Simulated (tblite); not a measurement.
# BSiH₃Cl₂: dissociation calculation

The run: dissociation calculation of BSiH₃Cl₂ (BCl2(SiH3)). Method and program: GFN2-xTB, U-SCC (tblite 0.8.0).

The geometry comes from this level: GFN2-xTB.

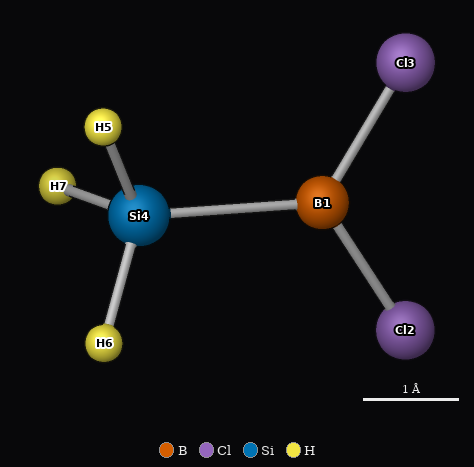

Fig. 1: The input geometry (ball-and-stick view, seen at a tilt; atoms are numbered from 1 in the order of the input). Bond lengths as drawn: B–Cl 1.72 Å, B–Si 1.99 Å and H–Si 1.47 Å.

**The input (xtb_job.py)**
```python
"""GFN2-xTB bond snapping energies"""
import json
import numpy as np
from tblite.interface import Calculator
from tblite.interface import symbols_to_numbers

symbols = list(map(str, np.loadtxt("input.xyz", skiprows=2, usecols=0, dtype=str, ndmin=1)))
numbers = np.array(symbols_to_numbers(symbols))
positions = np.loadtxt("input.xyz", skiprows=2, usecols=(1, 2, 3), ndmin=2) / 0.5291772

def run(atoms, charge, uhf):
    calculator = Calculator("GFN2-xTB", numbers[atoms], positions[atoms], charge=charge, uhf=uhf)
    calculator.set("verbosity", 0)
    calculator.add("spin-polarization", 1.0)
    return calculator.singlepoint()

sp = run(list(range(len(numbers))), 0, 0)
a, b = [0, 1, 3, 4, 5, 6], [2]  # atoms on either side of the bond
channels = [[0, 1, 0, 1], [1, 0, -1, 0], [-1, 0, 1, 0]]  # charge and unpaired electrons of a, then of b
print(f"whole molecule: E = {sp.get('energy'):.8f} Eh")
print("fragment a:", " ".join(symbols[i] for i in a), "  fragment b:", " ".join(symbols[i] for i in b))
de = []
for qa, na, qb, nb in channels:
    ea, eb = run(a, qa, na).get("energy"), run(b, qb, nb).get("energy")
    de.append(float(ea + eb - sp.get("energy")))
    print(f"a({qa:+d}, {na}) + b({qb:+d}, {nb}): E(a) = {ea:.6f}, E(b) = {eb:.6f} Eh, snapping energy {de[-1] * 2625.4996:.3f} kJ/mol")
out = {k: np.asarray(sp.get(k)).tolist() for k in ("energy", "gradient", "charges", "dipole", "orbital-energies", "orbital-occupations")}
out.update(symbols=symbols, positions=(positions * 0.529177210903).tolist(), snap=de)
json.dump(out, open("results.json", "w"))
```

**File input.xyz**
```
7
BCl2(SiH3)
B      0.554390     0.967680     0.012110
Cl     2.276820     1.023870     0.033760
Cl    -0.259470     2.484680    -0.035890
Si    -0.439010    -0.762310     0.007960
H     -1.760140    -0.648710     0.630900
H      0.287620    -1.822410     0.711320
H     -0.660210    -1.242790    -1.360160
```

Hardware: 1 thread of Intel Xeon @ 2.50GHz (Skylake/Cascade Lake), 189 GiB of memory available, shared host.

Run as:
```bash
python xtb_job.py
```

**The program's output**
```
whole molecule: E = -13.63768557 Eh
fragment a: B Cl Si H H H   fragment b: Cl
a(+0, 1) + b(+0, 1): E(a) = -8.974617, E(b) = -4.490550 Eh, snapping energy 452.946 kJ/mol
a(+1, 0) + b(-1, 0): E(a) = -8.537448, E(b) = -4.785134 Eh, snapping energy 827.305 kJ/mol
a(-1, 0) + b(+1, 0): E(a) = -9.144206, E(b) = -3.807409 Eh, snapping energy 1801.280 kJ/mol
```

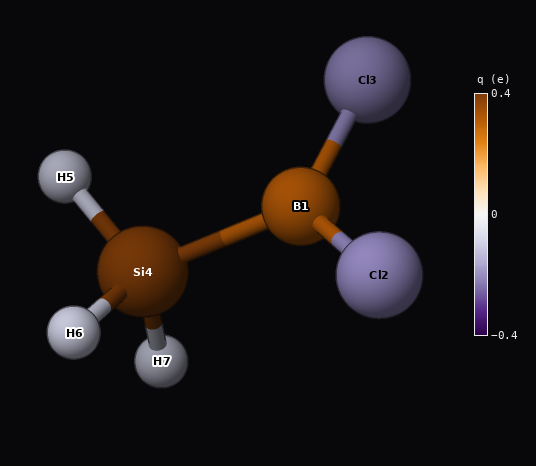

Fig. 2: Mulliken charges, as the colour of each atom (ball-and-stick view, seen at a tilt; atoms are numbered from 1 in the order of the input). By element: B +0.32, Cl −0.22, Si +0.38 and H −0.09 e.

**Key numbers**

```json
{"quantity": "outcome", "value": "converged"}
{"quantity": "total energy", "value": "−13.637686 hartree"}
{"quantity": "basis functions", "value": "34"}
{"quantity": "largest force", "value": "0.016 eV/Å"}
{"quantity": "HOMO", "value": "−10.82 eV"}
{"quantity": "LUMO", "value": "−7.84 eV"}
{"quantity": "dipole moment", "value": "0.25 D"}
{"quantity": "peak memory", "value": "0.069 GiB"}
```

The tblite run behind this (7 atoms in its input) took 0.46 s (wall time) on one thread of Intel Xeon at 2.5 GHz (Skylake/Cascade Lake). The machine was shared, so the time is rough.
